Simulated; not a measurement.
Run report: CoB16N16, geometry relaxation (part 1 of 3)

- system: CoB16N16 (slab, 33 atoms in the cell)
- method: DFT PBE, scalar-relativistic, plane waves, PAW, spin-polarised

It belongs to a series of runs on one base structure; here: end point A relaxed. Figures and captions count atoms from 1; the log counts them from 0 in places.

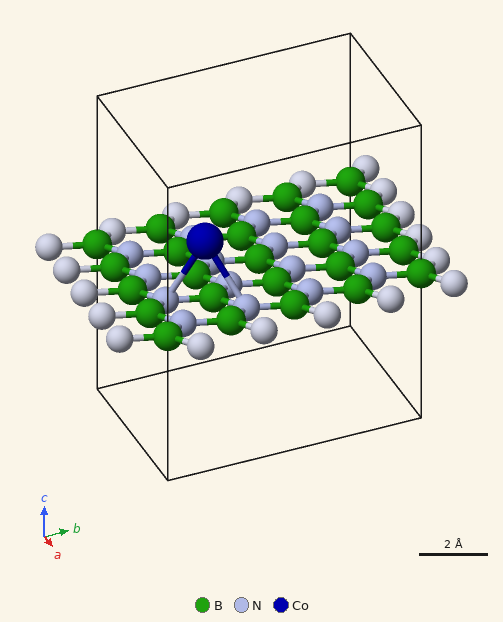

*The starting structure (ball-and-stick view of the cell of the calculation, with the vacuum cut short, seen slightly off an axis; neighbours outside the cell are drawn fainter).*

Key numbers:

```csv
quantity,value
outcome,converged
electrons treated,145
free energy,−13800.3942 eV
Fermi energy,−0.023 eV
net moment of the cell,3.00 μB
integrated absolute moment,3.15 μB
final volume,1047.56 Å³
largest force (length of the vector) at the end,0.010 eV/Å
hardware,"4 threads of Arm Neoverse V2, 24 GiB of memory available, shared host"
wall time,1.8 min (CPU time 7.1 min)
peak memory,2.7 GiB
```

The input:
```yaml
crystal:
  lattice:
    - [10.04, 0.0, 0.0]
    - [-5.02, 8.694895, 0.0]
    - [0.0, 0.0, 12.0]
  atoms:
    - { symbol: B, position: [0.0, 0.0, 0.0833333] }
    - { symbol: "N", position: [0.1666667, 0.0833333, 0.0833333] }
    - { symbol: B, position: [0.0, 0.25, 0.0833333] }
    - { symbol: "N", position: [0.1666667, 0.3333333, 0.0833333] }
    - { symbol: B, position: [0.0, 0.5, 0.0833333] }
    - { symbol: "N", position: [0.1666667, 0.5833333, 0.0833333] }
    - { symbol: B, position: [0.0, 0.75, 0.0833333] }
    - { symbol: "N", position: [0.1666667, 0.8333333, 0.0833333] }
    - { symbol: B, position: [0.25, 0.0, 0.0833333] }
    - { symbol: "N", position: [0.4166667, 0.0833333, 0.0833333] }
    - { symbol: B, position: [0.25, 0.25, 0.0833333] }
    - { symbol: "N", position: [0.4166667, 0.3333333, 0.0833333] }
    - { symbol: B, position: [0.25, 0.5, 0.0833333] }
    - { symbol: "N", position: [0.4166667, 0.5833333, 0.0833333] }
    - { symbol: B, position: [0.25, 0.75, 0.0833333] }
    - { symbol: "N", position: [0.4166667, 0.8333333, 0.0833333] }
    - { symbol: B, position: [0.5, 0.0, 0.0833333] }
    - { symbol: "N", position: [0.6666667, 0.0833333, 0.0833333] }
    - { symbol: B, position: [0.5, 0.25, 0.0833333] }
    - { symbol: "N", position: [0.6666667, 0.3333333, 0.0833333] }
    - { symbol: B, position: [0.5, 0.5, 0.0833333] }
    - { symbol: "N", position: [0.6666667, 0.5833333, 0.0833333] }
    - { symbol: B, position: [0.5, 0.75, 0.0833333] }
    - { symbol: "N", position: [0.6666667, 0.8333333, 0.0833333] }
    - { symbol: B, position: [0.75, 0.0, 0.0833333] }
    - { symbol: "N", position: [0.9166667, 0.0833333, 0.0833333] }
    - { symbol: B, position: [0.75, 0.25, 0.0833333] }
    - { symbol: "N", position: [0.9166667, 0.3333333, 0.0833333] }
    - { symbol: B, position: [0.75, 0.5, 0.0833333] }
    - { symbol: "N", position: [0.9166667, 0.5833333, 0.0833333] }
    - { symbol: B, position: [0.75, 0.75, 0.0833333] }
    - { symbol: "N", position: [0.9166667, 0.8333333, 0.0833333] }
    - { symbol: Co, position: [0.8029933, 0.2019728, 0.2475], spin: 1.0 }
magnetization:
  spin_polarized: true
basis:
  ecutwfc: 420.0
kpoints:
  mp_grid: { grid: [2, 2, 1] }
hamiltonian:
  xc: pbe
scf:
  occupations: { method: gaussian, width: 0.05 }
  lower_state_search: "off"
relax:
  f_tol: 0.03
  max_steps: 60
  adjacent_minimum: "off"
```

Launch command:
```bash
dft run input.yaml --threads 4 --pin off --max-ram 10240MiB --backend cpu --events-out ev --progress --plain --runs-dir out
```

What the program printed:
```
Engine: dft, aarch64-unknown-linux-gnu
Pseudopotentials: kind: paw
Pseudopotential: B, paw, valence charge 3, recommended cutoff 420 eV (normal), B.paw
Pseudopotential: N, paw, valence charge 5, recommended cutoff 420 eV (normal), N.paw
Pseudopotential: Co, paw, valence charge 17, recommended cutoff 420 eV (normal), Co.paw
Functional definition: PBE
  parameter kappa = 0.804
  parameter beta = 0.06672455060314922
  exchange = pbe_x(kappa = kappa, mu = beta*pi^2/3)
  correlation = pbe_c(beta = beta)
Crystal: 33 atoms, lattice volume = 1047.561 Å³
Basis set: ecut = 420 eV, 20465 PW (Γ), exchange–correlation on 144×144×162 points (8 copies of the dense FFT grid, shifted against one another)
Bands: 106, of which v1, the nominal top of the filled ones, is band 73 counted from 1 (72 counted from 0)
Symmetry: 1 space group operations
Space group: P1 (ITA 1), of the structure as read, at distance tolerance 1.0e-4 Å
Magnetic group: BNS 1.1 (UNI 1), of the structure as read, at distance tolerance 1.0e-4 Å
k-points: 4
Non-local potential: B, projectors of the file, l = 0: 2, l = 1: 2, l = 2: 1
Non-local potential: N, projectors of the file, l = 0: 2, l = 1: 2, l = 2: 1
Non-local potential: Co, projectors of the file, l = 0: 3, l = 1: 2, l = 2: 3, l = 3: 1
PAW form: soft (Blöchl's): semilocal exchange-correlation on the pseudo side does not see the compensation charge
PAW one-centre angular grid: B, 110 points (default); XC on 64 Gauss nodes
PAW one-centre angular grid: N, 110 points (default); XC on 64 Gauss nodes
PAW one-centre angular grid: Co, 590 points (default); XC on 64 Gauss nodes
Initial density: superposition of atomic densities (neutral atoms: chi_scale 0, normalization atom)
Starting moments: Σ|m| = 1 μB on 1 of 33 sites
Initial wavefunctions: pseudopotential atomic-orbital guess
Functional: x = pbe(κ = 0.804, μ = 0.2195149727645171), c = pbe(β = 0.06672455060314922)
SCF iter   1: F=—  HF=-13831.291900 eV  |F-HF|=—  |Δ(HF+E_count)|=         —  Δρ=4.91e-2 (↑4.91e-2 ↓4.87e-2)  dr2=9.64e1  dr2_m=3.54e-1  M=1.000 μB ∫|m|=1.118 μB  β_m=1.00  ethr=3.10e-3  ⟨swp⟩=8.4  Hψ=4654  notcnv=0  defer=55
preconditioner: auto → Resta (q_TF=auto, 1.962 Å⁻¹)  ε∞=1.7  [insulator: Δε(μ)=0.096 eV  Ē_g=15.946 eV  σ=0.050 eV  W_gap=0.82  n_scr=120 (ndim 8)  ℏωp=13.4 eV  f_vac=0.619  D(μ)=8.73/eV (n_scr^D=22)  ε∞_Penn≈1.7  vacuum switching on, ρ_ref=1.8e-2 e/Å³]
spin=Collinear: Resta preconditioning applied to the charge; magnetization (m = ρ↑ − ρ↓) channel mixes plain (no charge-response kernel on spin).
SCF iter   2: F=—  HF=-13810.403379 eV  |F-HF|=—  |Δ(HF+E_count)|=    2.09e1  Δρ=7.71e-2 (↑5.77e-2 ↓7.71e-2)  dr2=1.93e2  dr2_m=1.07e0  M=1.619 μB ∫|m|=2.252 μB  β_m=1.00  ethr=3.10e-3  ⟨swp⟩=4.0  Hψ=1742  notcnv=0  defer=210
preconditioner: auto → LDOS  [metal: Δε(μ)=0.016 eV  Ē_g=14.071 eV  σ=0.050 eV  W_gap=0.18  n_scr=120 (ndim 8)  ℏωp=13.0 eV  f_vac=0.633  D(μ)=13.19/eV (n_scr^D=58)]
spin=Collinear: LDOS preconditioning applied to the charge; magnetization (m = ρ↑ − ρ↓) channel mixes plain (no charge-response kernel on spin).
SCF iter   3: F=—  HF=-13803.804041 eV  |F-HF|=—  |Δ(HF+E_count)|=    6.60e0  Δρ=2.01e-2 (↑1.70e-2 ↓2.01e-2)  dr2=1.37e1  dr2_m=4.30e-1  M=1.000 μB ∫|m|=1.619 μB  β_m=0.30  ethr=3.10e-3  ⟨swp⟩=3.0  Hψ=1645  notcnv=0  defer=208
SCF iter   4: F=—  HF=-13800.520281 eV  |F-HF|=—  |Δ(HF+E_count)|=    3.28e0  Δρ=4.11e-2 (↑9.34e-3 ↓4.11e-2)  dr2=2.05e1  dr2_m=3.13e0  M=3.000 μB ∫|m|=3.431 μB  β_m=1.00  ethr=3.10e-3  ⟨swp⟩=3.8  Hψ=1624  notcnv=0  defer=207
SCF iter   5: F=—  HF=-13799.477167 eV  |F-HF|=—  |Δ(HF+E_count)|=    1.04e0  Δρ=1.35e-2 (↑1.35e-2 ↓7.36e-3)  dr2=3.18e0  dr2_m=3.92e-1  M=3.000 μB ∫|m|=3.319 μB  β_m=0.30  ethr=3.10e-3  ⟨swp⟩=2.5  Hψ=1281  notcnv=0  defer=207
SCF iter   6: F=—  HF=-13799.747213 eV  |F-HF|=—  |Δ(HF+E_count)|=   2.70e-1  Δρ=9.37e-3 (↑9.37e-3 ↓6.54e-3)  dr2=9.26e-1  dr2_m=4.06e-1  M=3.000 μB ∫|m|=3.233 μB  β_m=0.30  ethr=2.19e-3  ⟨swp⟩=2.0  Hψ=1013  notcnv=0  defer=209
Mixer restart at iter 6: flushing history
spin-set hold released at iteration 6 (site moments contracting): the magnetisation degrees of freedom join the quasi-Newton model from the next iteration; the mixer history was flushed
SCF iter   7: F=—  HF=-13799.923002 eV  |F-HF|=—  |Δ(HF+E_count)|=   1.76e-1  Δρ=6.65e-3 (↑5.94e-3 ↓6.65e-3)  dr2=1.61e-1  dr2_m=3.10e-1  M=3.000 μB ∫|m|=3.172 μB  β_m=0.58  ethr=6.39e-4  ⟨swp⟩=3.1  Hψ=1170  notcnv=0  defer=220
SCF iter   8: F=—  HF=-13800.331015 eV  |F-HF|=—  |Δ(HF+E_count)|=   4.08e-1  Δρ=5.32e-3 (↑5.32e-3 ↓3.97e-3)  dr2=6.83e-1  dr2_m=1.22e-2  M=3.000 μB ∫|m|=3.193 μB  β_m=0.49  ethr=1.11e-4  ⟨swp⟩=3.6  Hψ=1507  notcnv=0  defer=220
SCF iter   9: F=—  HF=-13800.284646 eV  |F-HF|=—  |Δ(HF+E_count)|=   4.64e-2  Δρ=1.37e-3 (↑3.19e-4 ↓1.37e-3)  dr2=1.45e-2  dr2_m=4.44e-3  M=3.000 μB ∫|m|=3.126 μB  β_m=0.53  ethr=1.11e-4  ⟨swp⟩=4.4  Hψ=1499  notcnv=0  defer=218
SCF iter  10: F=—  HF=-13800.289834 eV  |F-HF|=—  |Δ(HF+E_count)|=   5.19e-3  Δρ=6.95e-4 (↑2.22e-4 ↓6.95e-4)  dr2=7.07e-3  dr2_m=1.24e-3  M=3.000 μB ∫|m|=3.123 μB  β_m=0.50  ethr=1.00e-5  ⟨swp⟩=2.4  Hψ=1460  notcnv=0  defer=218
SCF iter  11: F=—  HF=-13800.290151 eV  |F-HF|=—  |Δ(HF+E_count)|=   3.18e-4  Δρ=4.43e-4 (↑9.42e-5 ↓4.43e-4)  dr2=2.24e-3  dr2_m=4.60e-4  M=3.000 μB ∫|m|=3.121 μB  β_m=0.50  ethr=4.88e-6  ⟨swp⟩=2.1  Hψ=1026  notcnv=0  defer=218
SCF iter  12: F=—  HF=-13800.290049 eV  |F-HF|=—  |Δ(HF+E_count)|=   1.02e-4  Δρ=1.68e-4 (↑4.54e-5 ↓1.68e-4)  dr2=2.98e-4  dr2_m=6.94e-5  M=3.000 μB ∫|m|=3.121 μB  β_m=0.60  ethr=1.55e-6  ⟨swp⟩=2.1  Hψ=992  notcnv=0  defer=218
SCF iter  13: F=—  HF=-13800.290114 eV  |F-HF|=—  |Δ(HF+E_count)|=   6.45e-5  Δρ=3.82e-5 (↑3.08e-5 ↓3.82e-5)  dr2=2.52e-5  dr2_m=3.34e-6  M=3.000 μB ∫|m|=3.121 μB  β_m=0.61  ethr=2.05e-7  ⟨swp⟩=2.5  Hψ=1248  notcnv=0  defer=218
SCF iter  14: F=-13800.290211 eV  HF=-13800.290196 eV  |F-HF|=1.47e-5  |Δ(HF+E_count)|=   8.24e-5  Δρ=2.52e-5 (↑1.16e-5 ↓2.52e-5)  dr2=3.63e-6  dr2_m=1.80e-6  M=3.000 μB ∫|m|=3.120 μB  ethr=1.55e-8  ⟨swp⟩=4.5  Hψ=2321  notcnv=0
SCF 1 converged in 14 iterations: F = -13800.290211 eV  dr2 = 3.63e-6
  greatest PAW one-centre occupation: 1.004 electrons in one spin orbital (limit 2), on the Co atom at site 32 (counted from 0), in its partial waves of l = 1
relax step   1: F+E_penalty+E_count = -13800.29021077 eV  Δ(F+E_penalty+E_count) = +0.000e0 eV  max|allowed force component| = 6.456e-1 eV/Å  Δτ_max = 0.0000 Å  (14 SCF iters, dr2 threshold 2.25e-5 eV, accepted)
Initial density: handed on by an earlier stage of this run
Starting moments: Σ|m| = 1 μB on 1 of 33 sites; this step starts from the density that it was given
Initial wavefunctions: those handed on with the density
iter 1 solved again at ethr=1.73e-5 eV; its pass at ethr=3.10e-3 eV (dr2=2.52e-2 eV) is discarded
SCF iter   1: F=—  HF=-13800.290365 eV  |F-HF|=—  |Δ(HF+E_count)|=         —  Δρ=3.41e-3 (↑2.71e-3 ↓3.41e-3)  dr2=2.52e-2  dr2_m=7.28e-2  M=3.000 μB ∫|m|=3.124 μB  β_m=0.30  ethr=1.73e-5  ⟨swp⟩=2.0  Hψ=3017  notcnv=0  defer=218
preconditioner: auto → Resta (q_TF=auto, 1.962 Å⁻¹)  ε∞=2.0  [insulator: Δε(μ)=0.813 eV  Ē_g=13.535 eV  σ=0.050 eV  W_gap=1.00  n_scr=120 (ndim 8)  ℏωp=13.4 eV  f_vac=0.658  D(μ)=0.00/eV (n_scr^D=0)  ε∞_Penn≈2.0  vacuum switching on, ρ_ref=1.3e-2 e/Å³]
spin=Collinear: Resta preconditioning applied to the charge; magnetization (m = ρ↑ − ρ↓) channel mixes plain (no charge-response kernel on spin).
SCF iter   2: F=—  HF=-13800.306824 eV  |F-HF|=—  |Δ(HF+E_count)|=   1.65e-2  Δρ=2.40e-3 (↑1.88e-3 ↓2.40e-3)  dr2=9.94e-3  dr2_m=3.59e-2  M=3.000 μB ∫|m|=3.122 μB  β_m=0.62  ethr=1.73e-5  ⟨swp⟩=2.0  Hψ=664  notcnv=0  defer=218
[...]
  greatest PAW one-centre occupation: 1.003 electrons in one spin orbital (limit 2), on the Co atom at site 32 (counted from 0), in its partial waves of l = 1
relax step   2: F+E_penalty+E_count = -13800.32689750 eV  Δ(F+E_penalty+E_count) = -3.669e-2 eV  max|allowed force component| = 3.588e-1 eV/Å  Δτ_max = 0.0439 Å  (9 SCF iters, dr2 threshold 2.60e-5 eV, accepted)
preconditioner: auto → Resta (q_TF=auto, 1.962 Å⁻¹)  ε∞=2.0  [insulator: Δε(μ)=0.868 eV  Ē_g=13.464 eV  σ=0.050 eV  W_gap=1.00  n_scr=120 (ndim 8)  ℏωp=13.4 eV  f_vac=0.658  D(μ)=0.00/eV (n_scr^D=0)  ε∞_Penn≈2.0  vacuum switching on, ρ_ref=1.3e-2 e/Å³]
spin=Collinear: Resta preconditioning applied to the charge; magnetization (m = ρ↑ − ρ↓) channel mixes plain (no charge-response kernel on spin).
relax step   3: F+E_penalty+E_count = -13800.34078669 eV  Δ(F+E_penalty+E_count) = -1.389e-2 eV  max|allowed force component| = 1.124e-1 eV/Å  Δτ_max = 0.0754 Å  (9 SCF iters, dr2 threshold 8.04e-6 eV, accepted)
preconditioner: auto → Resta (q_TF=auto, 1.962 Å⁻¹)  ε∞=2.0  [insulator: Δε(μ)=0.855 eV  Ē_g=13.430 eV  σ=0.050 eV  W_gap=1.00  n_scr=120 (ndim 8)  ℏωp=13.4 eV  f_vac=0.659  D(μ)=0.00/eV (n_scr^D=0)  ε∞_Penn≈2.0  vacuum switching on, ρ_ref=1.3e-2 e/Å³]
spin=Collinear: Resta preconditioning applied to the charge; magnetization (m = ρ↑ − ρ↓) channel mixes plain (no charge-response kernel on spin).
relax step   4: F+E_penalty+E_count = -13800.35772144 eV  Δ(F+E_penalty+E_count) = -1.693e-2 eV  max|allowed force component| = 1.596e-1 eV/Å  Δτ_max = 0.1375 Å  (11 SCF iters, dr2 threshold 1.24e-6 eV, accepted)
preconditioner: auto → Resta (q_TF=auto, 1.962 Å⁻¹)  ε∞=2.0  [insulator: Δε(μ)=0.742 eV  Ē_g=13.451 eV  σ=0.050 eV  W_gap=1.00  n_scr=120 (ndim 8)  ℏωp=13.4 eV  f_vac=0.660  D(μ)=0.00/eV (n_scr^D=0)  ε∞_Penn≈2.0  vacuum switching on, ρ_ref=1.3e-2 e/Å³]
spin=Collinear: Resta preconditioning applied to the charge; magnetization (m = ρ↑ − ρ↓) channel mixes plain (no charge-response kernel on spin).
relax step   5: F+E_penalty+E_count = -13800.38551595 eV  Δ(F+E_penalty+E_count) = -2.779e-2 eV  max|allowed force component| = 1.440e-1 eV/Å  Δτ_max = 0.1951 Å  (12 SCF iters, dr2 threshold 2.50e-6 eV, accepted)
preconditioner: auto → Resta (q_TF=auto, 1.962 Å⁻¹)  ε∞=2.0  [insulator: Δε(μ)=0.663 eV  Ē_g=13.477 eV  σ=0.050 eV  W_gap=1.00  n_scr=120 (ndim 8)  ℏωp=13.4 eV  f_vac=0.661  D(μ)=0.00/eV (n_scr^D=0)  ε∞_Penn≈2.0  vacuum switching on, ρ_ref=1.3e-2 e/Å³]
spin=Collinear: Resta preconditioning applied to the charge; magnetization (m = ρ↑ − ρ↓) channel mixes plain (no charge-response kernel on spin).
relax step   6: F+E_penalty+E_count = -13800.38820546 eV  Δ(F+E_penalty+E_count) = -2.690e-3 eV  max|allowed force component| = 1.429e-1 eV/Å  Δτ_max = 0.1950 Å  (9 SCF iters, dr2 threshold 1.69e-5 eV, accepted)
preconditioner: auto → Resta (q_TF=auto, 1.962 Å⁻¹)  ε∞=2.0  [insulator: Δε(μ)=0.774 eV  Ē_g=13.459 eV  σ=0.050 eV  W_gap=1.00  n_scr=120 (ndim 8)  ℏωp=13.4 eV  f_vac=0.660  D(μ)=0.00/eV (n_scr^D=0)  ε∞_Penn≈2.0  vacuum switching on, ρ_ref=1.3e-2 e/Å³]
spin=Collinear: Resta preconditioning applied to the charge; magnetization (m = ρ↑ − ρ↓) channel mixes plain (no charge-response kernel on spin).
relax step   7: F+E_penalty+E_count = -13800.39422663 eV  Δ(F+E_penalty+E_count) = -6.021e-3 eV  max|allowed force component| = 9.568e-3 eV/Å  Δτ_max = 0.0542 Å  (8 SCF iters, dr2 threshold 1.66e-5 eV, accepted)
preconditioner: auto → Resta (q_TF=auto, 1.962 Å⁻¹)  ε∞=2.0  [insulator: Δε(μ)=0.794 eV  Ē_g=13.455 eV  σ=0.050 eV  W_gap=1.00  n_scr=120 (ndim 8)  ℏωp=13.4 eV  f_vac=0.661  D(μ)=0.00/eV (n_scr^D=0)  ε∞_Penn≈2.0  vacuum switching on, ρ_ref=1.3e-2 e/Å³]
spin=Collinear: Resta preconditioning applied to the charge; magnetization (m = ρ↑ − ρ↓) channel mixes plain (no charge-response kernel on spin).
relax step   8: F+E_penalty+E_count = -13800.39423115 eV  Δ(F+E_penalty+E_count) = -4.518e-6 eV  max|allowed force component| = 8.355e-3 eV/Å  Δτ_max = 0.0000 Å  (5 SCF iters, accepted)
```
